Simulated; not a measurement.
# MgH2SeO: complex band structure

Aim: relax a made-up compound, MgH2SeO, and see how good a tunnel barrier it would be. It is built by putting Se for part of the O in the MgH2O2 structure of space group C2, with the volume rescaled by atomic radii. The parent structure comes from the Materials Project.

Calculated with an electronic-structure code; PBEsol DFT, plane waves, PAW files, in the first sound run; inputs show where later runs differ.

The structure was built from a prototype and need not be the compound's stable phase.

**1. The starting structure**

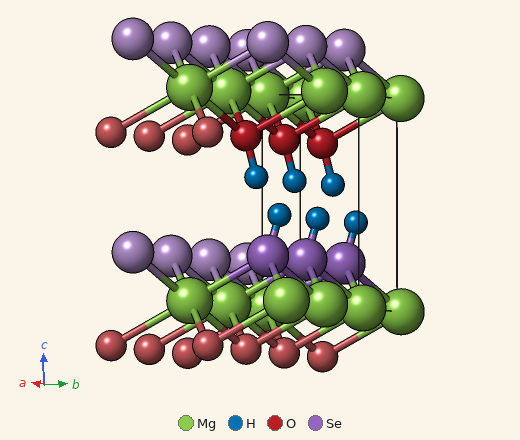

Start, viewed slightly off an axis; magnesium green, hydrogen blue, oxygen red, selenium purple. 3×1×1 cells are drawn. Some periodic images of atoms are drawn too.

**2. Cell and atoms at rest**

The substituted atoms don't fit the parent's cell, so cell and atoms relax together. A small smearing keeps the run stable in case the gap closes on the way.

Input file input.yaml:

```yaml
crystal:
  lattice:
    - [3.016827447, -1.7340720468, 0.0]
    - [3.016827447, 1.7340720468, 0.0]
    - [-0.4616087258, 0.0, 5.3299175644]
  atoms:
    - { symbol: Mg, position: [0.969525, 0.030475, 0.0] }
    - { symbol: H, position: [0.192992, 0.412424, 0.592471] }
    - { symbol: H, position: [0.587576, 0.807008, 0.407529] }
    - { symbol: O, position: [0.283862, 0.34134, 0.784642] }
    - { symbol: Se, position: [0.65866, 0.716138, 0.215358] }
kpoints:
  mp_grid: { grid: [8, 8, 4] }
scf:
  occupations: { method: gaussian, width: 0.03 }
hamiltonian:
  xc: pbesol
output:
  forces: true
  stress: true
relax:
  f_tol: 0.02
  max_steps: 60
  cell: {}
```

Run with:

```bash
> dft run input.yaml --threads 2 --pin off --max-ram 4096MiB --backend cpu --events-out ev --progress --plain --runs-dir out
```

Numbers of over 12 decimals in the logs are rounded to 6 here.

Output:

```text
Engine: dft, x86_64-unknown-linux-gnu
Pseudopotentials: kind: paw
Pseudopotential: Mg, paw, valence charge 10, recommended cutoff 420 eV (normal), Mg.paw
Pseudopotential: H, paw, valence charge 1, recommended cutoff 420 eV (normal), H.paw
Pseudopotential: O, paw, valence charge 6, recommended cutoff 420 eV (normal), O.paw
Pseudopotential: Se, paw, valence charge 16, recommended cutoff 420 eV (normal), Se.paw
Functional definition: PBEsol
  exchange = pbesol_x
  correlation = pbesol_c
Crystal: 5 atoms, lattice volume = 55.766 Å³
Basis set: ecut = 420 eV, 1085 PW (Γ), exchange–correlation on 48×48×72 points (8 copies of the dense FFT grid, shifted against one another)
Bands: 22, of which v1, the nominal top of the filled ones, is band 17 counted from 1 (16 counted from 0)
Symmetry: 1 space group operations
Space group: P1 (ITA 1), of the structure as read, at distance tolerance 3.8e-5 Å
k-points: 132 of 256 (time reversal used)
Non-local potential: Mg, projectors of the file, l = 0: 3, l = 1: 2, l = 2: 1
Non-local potential: H, projectors of the file, l = 0: 2, l = 1: 1
Non-local potential: O, projectors of the file, l = 0: 2, l = 1: 2, l = 2: 1
Non-local potential: Se, projectors of the file, l = 0: 2, l = 1: 2, l = 2: 3, l = 3: 1
PAW form: soft (Blöchl's): semilocal exchange-correlation on the pseudo side does not see the compensation charge
PAW frozen core: Mg, regenerated for the run's functional, and the local potential with it (the file was generated under x = pbe(κ = 0.804, μ = 0.219515), c = pbe(β = 0.066725))
PAW frozen core: O, regenerated for the run's functional, and the local potential with it (the file was generated under x = pbe(κ = 0.804, μ = 0.219515), c = pbe(β = 0.066725))
PAW frozen core: Se, regenerated for the run's functional, and the local potential with it (the file was generated under x = pbe(κ = 0.804, μ = 0.219515), c = pbe(β = 0.066725))
PAW one-centre angular grid: Mg, 110 points (default); XC on 64 Gauss nodes
PAW one-centre angular grid: H, 110 points (default); XC on 64 Gauss nodes
PAW one-centre angular grid: O, 110 points (default); XC on 64 Gauss nodes
PAW one-centre angular grid: Se, 590 points (default); XC on 64 Gauss nodes
Initial density: superposition of atomic densities (neutral atoms: chi_scale 0, normalization atom), corrected by the library's trained network
Initial wavefunctions: pseudopotential atomic-orbital guess
Functional: x = pbesol(κ = 0.804, μ = 0.123457), c = pbesol(β = 0.046)
SCF iter   1: F=—  HF=-7925.817209 eV  |F-HF|=—  |Δ(HF+E_count)|=         —  Δρ=8.75e-3  dr2=3.18e-2  ethr=1.77e-3  ⟨swp⟩=6.1  Hψ=15393  notcnv=0
preconditioner: auto → Resta (q_TF=auto, 2.512 Å⁻¹)  ε∞=3.1  [insulator: Δε(μ)=3.114 eV  Ē_g=13.856 eV  σ=0.030 eV  W_gap=1.00  n_scr=22 (ndim 8)  ℏωp=19.9 eV  f_vac=0.092  D(μ)=0.00/eV (n_scr^D=0)  ε∞_Penn≈3.1]
SCF iter   2: F=—  HF=-7925.811291 eV  |F-HF|=—  |Δ(HF+E_count)|=   5.92e-3  Δρ=3.35e-3  dr2=3.99e-3  ethr=9.35e-5  ⟨swp⟩=2.0  Hψ=5487  notcnv=0  defer=132
SCF iter   3: F=—  HF=-7925.811423 eV  |F-HF|=—  |Δ(HF+E_count)|=   1.31e-4  Δρ=1.51e-3  dr2=1.06e-3  ethr=1.17e-5  ⟨swp⟩=2.0  Hψ=4114  notcnv=0  defer=132
SCF iter   4: F=—  HF=-7925.811674 eV  |F-HF|=—  |Δ(HF+E_count)|=   2.52e-4  Δρ=2.96e-4  dr2=6.05e-5  ethr=3.12e-6  ⟨swp⟩=2.0  Hψ=3952  notcnv=0  defer=132
SCF iter   5: F=—  HF=-7925.811704 eV  |F-HF|=—  |Δ(HF+E_count)|=   2.96e-5  Δρ=1.08e-4  dr2=7.98e-6  ethr=1.78e-7  ⟨swp⟩=2.8  Hψ=4836  notcnv=0  defer=132
SCF iter   6: F=—  HF=-7925.811709 eV  |F-HF|=—  |Δ(HF+E_count)|=   5.43e-6  Δρ=2.85e-5  dr2=5.53e-7  ethr=2.35e-8  ⟨swp⟩=2.0  Hψ=4885  notcnv=0  defer=132
SCF iter   7: F=-7925.811710 eV  HF=-7925.811710 eV  |F-HF|=8.41e-8  |Δ(HF+E_count)|=   5.30e-7  Δρ=1.14e-5  dr2=6.37e-8  ethr=2.94e-10  ⟨swp⟩=5.0  Hψ=11111  notcnv=0
SCF 1 converged in 7 iterations: F = -7925.811710 eV  dr2 = 6.37e-8
  greatest PAW one-centre occupation: 1.000 electrons in one spin orbital (limit 2), on the Mg atom at site 0 (counted from 0), in its partial waves of l = 0
relax step   1: F+E_penalty+E_count = -7925.81171006 eV  Δ(F+E_penalty+E_count) = +0.000e0 eV  max|allowed force component| = 2.371e1 eV/Å  Δτ_max = 0.0000 Å  P = +36.250 GPa  Ω = 55.766 Å³  (7 SCF iters, dr2 threshold 1.00e-7 eV, accepted)
Crystal: 5 atoms, lattice volume = 59.779 Å³
Basis set: ecut = 420 eV, 1153 PW (Γ), exchange–correlation on 48×48×72 points (8 copies of the dense FFT grid, shifted against one another)
Initial density: handed on by an earlier stage of this run
Initial wavefunctions: those handed on with the density
iter 1 solved again at ethr=1.09e-3 eV; its pass at ethr=3.10e-3 eV (dr2=3.71e-1 eV) is discarded
SCF iter   1: F=—  HF=-7929.851444 eV  |F-HF|=—  |Δ(HF+E_count)|=         —  Δρ=3.41e-2  dr2=3.74e-1  ethr=1.09e-3  ⟨swp⟩=1.0  Hψ=17544  notcnv=0
preconditioner: auto → Resta (q_TF=auto, 2.483 Å⁻¹)  ε∞=3.1  [insulator: Δε(μ)=1.361 eV  Ē_g=13.408 eV  σ=0.030 eV  W_gap=1.00  n_scr=22 (ndim 8)  ℏωp=19.2 eV  f_vac=0.089  D(μ)=0.00/eV (n_scr^D=0)  ε∞_Penn≈3.1]
SCF iter   2: F=—  HF=-7929.782194 eV  |F-HF|=—  |Δ(HF+E_count)|=   6.93e-2  Δρ=1.69e-2  dr2=8.95e-2  ethr=1.09e-3  ⟨swp⟩=2.9  Hψ=4474  notcnv=0
SCF iter   3: F=—  HF=-7929.770348 eV  |F-HF|=—  |Δ(HF+E_count)|=   1.18e-2  Δρ=5.74e-3  dr2=1.52e-2  ethr=2.63e-4  ⟨swp⟩=2.4  Hψ=6522  notcnv=0  defer=130
SCF iter   4: F=—  HF=-7929.765907 eV  |F-HF|=—  |Δ(HF+E_count)|=   4.44e-3  Δρ=9.13e-4  dr2=5.50e-4  ethr=4.46e-5  ⟨swp⟩=2.0  Hψ=5421  notcnv=0  defer=130
SCF iter   5: F=—  HF=-7929.766231 eV  |F-HF|=—  |Δ(HF+E_count)|=   3.24e-4  Δρ=5.48e-4  dr2=1.62e-4  ethr=1.62e-6  ⟨swp⟩=2.0  Hψ=5074  notcnv=0  defer=131
SCF iter   6: F=—  HF=-7929.766203 eV  |F-HF|=—  |Δ(HF+E_count)|=   2.81e-5  Δρ=1.27e-4  dr2=1.31e-5  ethr=4.76e-7  ⟨swp⟩=2.0  Hψ=4896  notcnv=0  defer=131
SCF iter   7: F=—  HF=-7929.766212 eV  |F-HF|=—  |Δ(HF+E_count)|=   8.99e-6  Δρ=3.19e-5  dr2=7.78e-7  ethr=3.84e-8  ⟨swp⟩=2.0  Hψ=4754  notcnv=0  defer=131
SCF iter   8: F=-7929.766212 eV  HF=-7929.766212 eV  |F-HF|=7.30e-10  |Δ(HF+E_count)|=   4.33e-7  Δρ=8.06e-6  dr2=2.93e-8  ethr=1.47e-9  ⟨swp⟩=5.0  Hψ=10788  notcnv=0
SCF 2 converged in 8 iterations: F = -7929.766212 eV  dr2 = 2.93e-8
relax step   2: F+E_penalty+E_count = -7929.76621212 eV  Δ(F+E_penalty+E_count) = -3.955e0 eV  max|allowed force component| = 6.048e0 eV/Å  Δτ_max = 0.1955 Å  P = +11.932 GPa  Ω = 59.779 Å³  energy of the carried Pulay correction = -9.262e-3 eV  (8 SCF iters, dr2 threshold 5.00e-7 eV, accepted)
Crystal: 5 atoms, lattice volume = 63.031 Å³
[...]
relax step  23: F+E_penalty+E_count = -7931.06806578 eV  Δ(F+E_penalty+E_count) = -4.152e-3 eV  max|allowed force component| = 9.508e-2 eV/Å  Δτ_max = 0.0708 Å  P = +0.048 GPa  Ω = 60.928 Å³  energy of the carried Pulay correction = -6.698e-4 eV  (6 SCF iters, dr2 threshold 5.00e-7 eV, accepted)
relax step  24: F+E_penalty+E_count = -7931.07044443 eV  Δ(F+E_penalty+E_count) = -2.379e-3 eV  max|allowed force component| = 6.259e-2 eV/Å  Δτ_max = 0.0892 Å  P = +0.092 GPa  Ω = 60.465 Å³  energy of the carried Pulay correction = +1.836e-4 eV  (6 SCF iters, dr2 threshold 5.00e-7 eV, accepted)
relax step  25: F+E_penalty+E_count = -7931.07086836 eV  Δ(F+E_penalty+E_count) = -4.239e-4 eV  max|allowed force component| = 2.675e-2 eV/Å  Δτ_max = 0.0300 Å  P = -0.010 GPa  Ω = 60.708 Å³  energy of the carried Pulay correction = -2.667e-4 eV  (5 SCF iters, dr2 threshold 2.98e-7 eV, accepted)
relax step  26: F+E_penalty+E_count = -7931.07096705 eV  Δ(F+E_penalty+E_count) = -9.869e-5 eV  max|allowed force component| = 1.913e-2 eV/Å  Δτ_max = 0.0074 Å  P = -0.029 GPa  Ω = 60.725 Å³  energy of the carried Pulay correction = -2.995e-4 eV  (5 SCF iters, dr2 threshold 4.47e-8 eV, accepted)
relax step  27: F+E_penalty+E_count = -7931.07124032 eV  Δ(F+E_penalty+E_count) = -2.733e-4 eV  max|allowed force component| = 1.962e-2 eV/Å  Δτ_max = 0.0255 Å  P = +0.024 GPa  Ω = 60.658 Å³  energy of the carried Pulay correction = -1.662e-4 eV  (6 SCF iters, dr2 threshold 2.09e-8 eV, accepted)
relax step  28: F+E_penalty+E_count = -7931.07094241 eV  Δ(F+E_penalty+E_count) = +2.979e-4 eV  max|allowed force component| = 2.974e-2 eV/Å  Δτ_max = 0.0082 Å  P = +0.030 GPa  Ω = 60.769 Å³  energy of the carried Pulay correction = -3.728e-4 eV  (6 SCF iters, dr2 threshold 1.23e-8 eV, rejected (line search))
relax step  29: F+E_penalty+E_count = -7931.07122075 eV  Δ(F+E_penalty+E_count) = +1.957e-5 eV  max|allowed force component| = 3.503e-3 eV/Å  Δτ_max = 0.0047 Å  P = +0.004 GPa  Ω = 60.683 Å³  energy of the carried Pulay correction = -2.181e-4 eV  (8 SCF iters, accepted)
relax step  30: F+E_penalty+E_count = -7931.07364042 eV  Δ(F+E_penalty+E_count) = -2.420e-3 eV  max|allowed force component| = 3.612e-3 eV/Å  Δτ_max = 0.0000 Å  P = +0.050 GPa  Ω = 60.683 Å³  stress off target by 2.15e-1 GPa  SCF on the basis re-selected at this cell (its energy is not comparable with the rows above)  (7 SCF iters)
relax step  31: F+E_penalty+E_count = -7931.07377688 eV  Δ(F+E_penalty+E_count) = -1.365e-4 eV  max|allowed force component| = 1.313e-2 eV/Å  Δτ_max = 0.0107 Å  P = +0.040 GPa  Ω = 60.649 Å³  energy of the carried Pulay correction = +6.140e-5 eV  (5 SCF iters, dr2 threshold 1.16e-7 eV, accepted)
relax step  32: F+E_penalty+E_count = -7931.07439478 eV  Δ(F+E_penalty+E_count) = -6.179e-4 eV  max|allowed force component| = 2.497e-2 eV/Å  Δτ_max = 0.0355 Å  P = +0.070 GPa  Ω = 60.600 Å³  energy of the carried Pulay correction = +1.498e-4 eV  (7 SCF iters, dr2 threshold 5.46e-8 eV, accepted)
relax step  33: F+E_penalty+E_count = -7931.07445910 eV  Δ(F+E_penalty+E_count) = -6.432e-5 eV  max|allowed force component| = 1.513e-2 eV/Å  Δτ_max = 0.0085 Å  P = +0.036 GPa  Ω = 60.598 Å³  energy of the carried Pulay correction = +1.533e-4 eV  (5 SCF iters, dr2 threshold 5.42e-8 eV, accepted)
relax step  34: F+E_penalty+E_count = -7931.07448746 eV  Δ(F+E_penalty+E_count) = -2.835e-5 eV  max|allowed force component| = 5.360e-3 eV/Å  Δτ_max = 0.0046 Å  P = +0.006 GPa  Ω = 60.595 Å³  energy of the carried Pulay correction = +1.596e-4 eV  (5 SCF iters, dr2 threshold 1.49e-8 eV, accepted)
iter 1 solved again at ethr=8.63e-8 eV; its pass at ethr=3.10e-3 eV (dr2=2.93e-5 eV) is discarded
SCF iter   1: F=—  HF=-7931.074293 eV  |F-HF|=—  |Δ(HF+E_count)|=         —  Δρ=2.38e-4  dr2=1.06e-6  ethr=8.63e-8  ⟨swp⟩=4.0  Hψ=21130  notcnv=0
preconditioner: auto → Resta (q_TF=auto, 2.478 Å⁻¹)  ε∞=3.5  [insulator: Δε(μ)=0.761 eV  Ē_g=11.322 eV  σ=0.030 eV  W_gap=1.00  n_scr=18 (ndim 8)  ℏωp=17.8 eV  f_vac=0.046  D(μ)=0.00/eV (n_scr^D=0)  ε∞_Penn≈3.5]
SCF iter   2: F=—  HF=-7931.074473 eV  |F-HF|=—  |Δ(HF+E_count)|=   1.80e-4  Δρ=1.20e-4  dr2=2.70e-7  ethr=3.11e-9  ⟨swp⟩=2.0  Hψ=3961  notcnv=0
SCF iter   3: F=—  HF=-7931.074537 eV  |F-HF|=—  |Δ(HF+E_count)|=   6.39e-5  Δρ=7.87e-6  dr2=2.10e-8  ethr=7.94e-10  ⟨swp⟩=2.0  Hψ=3932  notcnv=0
SCF iter   4: F=—  HF=-7931.074537 eV  |F-HF|=—  |Δ(HF+E_count)|=   4.74e-8  Δρ=1.11e-6  dr2=4.18e-10  ethr=6.19e-11  ⟨swp⟩=2.1  Hψ=3849  notcnv=0
SCF iter   5: F=—  HF=-7931.074537 eV  |F-HF|=—  |Δ(HF+E_count)|=  6.73e-10  Δρ=4.16e-7  dr2=9.96e-11  ethr=1.00e-12  ⟨swp⟩=5.0  Hψ=10857  notcnv=0
SCF iter   6: F=-7931.074537 eV  HF=-7931.074537 eV  |F-HF|=1.36e-11  |Δ(HF+E_count)|=  1.67e-10  Δρ=1.50e-7  dr2=2.09e-11  ethr=1.00e-12  ⟨swp⟩=4.6  Hψ=9931  notcnv=0
SCF 35 converged in 6 iterations: F = -7931.074537 eV  dr2 = 2.09e-11
relax step  35: F+E_penalty+E_count = -7931.07453698 eV  Δ(F+E_penalty+E_count) = -4.952e-5 eV  max|allowed force component| = 5.357e-3 eV/Å  Δτ_max = 0.0000 Å  P = +0.010 GPa  Ω = 60.595 Å³  stress off target by 4.97e-2 GPa  SCF on the basis re-selected at this cell (its energy is not comparable with the rows above)  (6 SCF iters)
basis re-selected at this cell: Δ(F+E_penalty+E_count) = -4.952e-5 eV, ΔP = +0.003 GPa vs the last step (what re-selecting the basis moved, of the pressure what is left beyond the Pulay correction that the steps carried, after the strain that the cell walked since its last selection, with what the two solves' SCF thresholds leave and, on support functions, any second-order correction that the steps lacked; it is no m [...]
SCF converged after 6 iterations
Free energy (F): -7931.074537 eV
Harris-Foulkes:  -7931.074537 eV  (|F-HF|=1.36e-11)
Internal energy: -7931.074537 eV  (E = F + TS)
E sigma→0 (E₀):  -7931.074537 eV
Fermi energy:    7.215407 eV
--- Per-component energies (eV) ---
  E_band       = -778.021732
  E_kinetic    = 398.453599
  E_local      = -4581.227267  (includes V_loc(G=0)·N_el)
  E_nonlocal   = -446.045015
  E_hartree    = 1974.790075
  E_xc         = -223.536259
  E_vxc        = -253.086979  (∫ρ·V_xc dr)
  E_paw        = -2302.333730  (= ΣΔE_a)
  E_vpaw       = 154.304112  (= ΣTr[D̂ρ^β])
  E_aug_tail   = -0.000433  (compensation charges beyond the density's cutoff)
  E_ewald      = -2752.278107
  E_core_change = 1.102601  (= ΣΔE_core)
  E_smearing   = -0.000000  (= −TS)
  E_closure    = -0.000000  (closes the sum)
  Σ components = -7931.074537   (vs F -7931.074537, Δ=0.00e0)
--- Forces (eV/Å), atoms counted from 1 ---
  atom   1  Mg    -0.00005558    -0.00063620    -0.00055627
  atom   2  H     -0.00132637    -0.00060701     0.00022986
  atom   3  H     -0.00320575     0.00535718     0.00132400
  atom   4  O      0.00085936     0.00112144    -0.00118794
  atom   5  Se     0.00372817    -0.00523557     0.00018914
  max |Σ_I F_I| component: 1.21e-6 eV/Å
--- Stress (GPa, compression-positive) ---
        0.001916      -0.008058      -0.034599
       -0.008058       0.015625       0.014591
       -0.034599       0.014591       0.011857
  P = ⅓ Tr σ = 0.0098 GPa (0.098 kbar)
--- Relaxed structure (32 steps of the walk, 30 accepted, 3 SCFs on fresh bases) ---
  F+E_penalty+E_count = -7931.07453698 eV   max|allowed force component| = 5.357e-3 eV/Å   (the final SCF, on the basis selected at the relaxed cell)
  cell:  # Å, volume = 60.5945 Å³
    - [3.032823, -1.767803, -0.380058]
    - [3.041381, 1.782693, -0.318325]
    - [-1.081638, 0.093733, 5.745434]
  atoms:
    - { symbol: Mg, position: [0.947422, 0.036584, -0.069398] }
    - { symbol: H, position: [0.180287, 0.327322, 0.638560] }
    - { symbol: H, position: [0.416240, 0.911052, 0.320927] }
    - { symbol: O, position: [0.256524, 0.334945, 0.815776] }
    - { symbol: Se, position: [0.892142, 0.697481, 0.294135] }
```

The job ended after 1.8 min (2 threads of Intel Xeon 6975P-C (Granite Rapids), shared host; peak memory 0.56 GiB).

Relaxation path (22 of 35):

| step | energy less that of the first step (eV) | largest force component (eV/Å) | pressure (GPa) | volume (Å³) |
| --- | --- | --- | --- | --- |
| 1 | 0.0000 | 23.7127 | 36.25 | 55.77 |
| 3 | -4.6241 | 1.7297 | 3.31 | 63.03 |
| 4 | -4.8002 | 0.7747 | 0.52 | 62.76 |
| 6 | -4.8811 | 0.8355 | 0.72 | 59.76 |
| 7 | -4.9779 | 0.4707 | 0.86 | 58.97 |
| 9 | -5.1048 | 0.3637 | -0.69 | 60.71 |
| 11 | -5.1833 | 0.4504 | -0.95 | 62.44 |
| 12 | -5.2045 | 0.2431 | -0.46 | 61.98 |
| 14 | -5.2208 | 0.0252 | -0.04 | 61.22 |
| 16 | -5.2244 | 0.0614 | -0.03 | 60.99 |
| 17 | -5.2262 | 0.0753 | -0.02 | 60.82 |
| 19 | -5.2280 | 0.0441 | -0.02 | 60.63 |
| 20 | -5.2284 | 0.0049 | -0.01 | 60.61 |
| 22* | -5.2522 | 0.0071 | 0.41 | 60.55 |
| 24 | -5.2587 | 0.0626 | 0.09 | 60.47 |
| 25 | -5.2592 | 0.0268 | -0.01 | 60.71 |
| 27 | -5.2595 | 0.0196 | 0.02 | 60.66 |
| 29 | -5.2595 | 0.0035 | 0.00 | 60.68 |
| 30* | -5.2619 | 0.0036 | 0.05 | 60.68 |
| 32 | -5.2627 | 0.0250 | 0.07 | 60.60 |
| 33 | -5.2627 | 0.0151 | 0.04 | 60.60 |
| 35* | -5.2628 | 0.0054 | 0.01 | 60.59 |

Relaxation steps marked * repeat the geometry before them on a plane-wave basis chosen anew for their cell, so energy and pressure can jump there. Other such steps can lie between the rows shown. Relaxation steps 15, 28 were tried and not accepted.

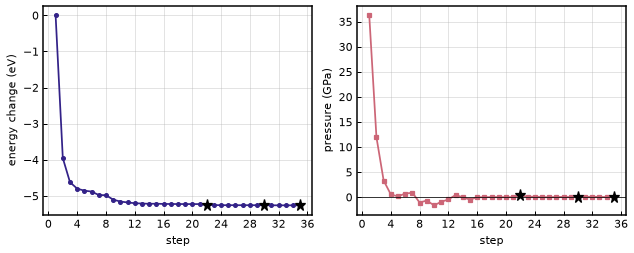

Energy and pressure along the relaxation. Stars mark steps on a basis chosen anew.

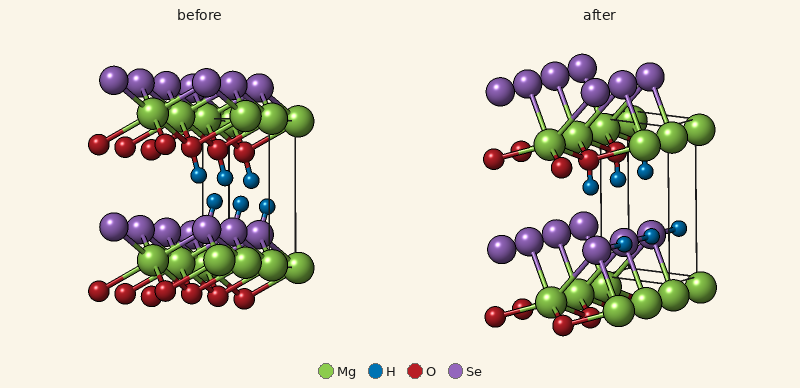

The structure before and after the relaxation, drawn at the same scale. Bonds to atoms that aren't drawn are left out.

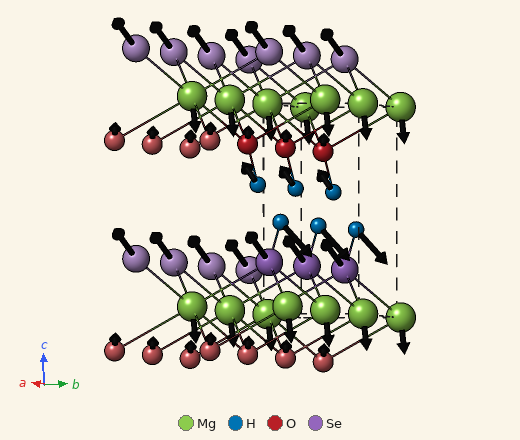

Displacements in the relaxation, exaggerated, measured against the changing cell; the longest in the cell stands for 0.81 Å. 3×1×1 cells are drawn. Some periodic images of atoms are drawn too.

```csv
cell as run,before,after,change
a (Å),3.480,3.531,+1.5 %
b (Å),3.480,3.540,+1.7 %
c (Å),5.350,5.847,+9.3 %
α (°),94.29,103.84,+10.1 %
β (°),94.29,105.82,+12.2 %
γ (°),59.78,60.29,+0.9 %
volume (Å³/atom),11.15,12.12,+8.7 %
```

The atoms that moved most (Å, as changes of fractional coordinates times the final cell):

```
atom      dx      dy      dz  length
 Se5   0.566  -0.439   0.370   0.806
  H3  -0.110   0.480  -0.466   0.678
  H2  -0.347  -0.125   0.297   0.474
 Mg1   0.027   0.043  -0.392   0.396
  O4  -0.136   0.040   0.191   0.238
```

The relaxed structure:

```xyz
5
Lattice="3.0328 -1.7678 -0.3801 3.0414 1.7827 -0.3183 -1.0816 0.0937 5.7454" Properties=species:S:1:pos:R:3 pbc="T T T"
Mg    3.0597   -1.6161   -0.7704
H     0.8516    0.3247    3.4961
H     3.6861    0.9184    1.3957
O     0.9143    0.2201    4.4829
Se    4.5089   -0.3062    1.1288
```

Numbers from this step:

```
free energy  : -7931.0745 eV
Fermi energy : 7.215 eV
pressure     : 0.009799 GPa
```

The largest force component on a free atom ends at 0.0054 eV/Å.

(Part 1 of 3 ends here.)

[Logs are printed without paths, hosts, clocks, repeated set-up lines and the standing remarks that a program may print on its own settings, such as how far it seeks lower states.]

[Hosts, paths, dates, database ids (printed as entryN), source tags and the programs' standing remarks are cut or masked in the printed files.]
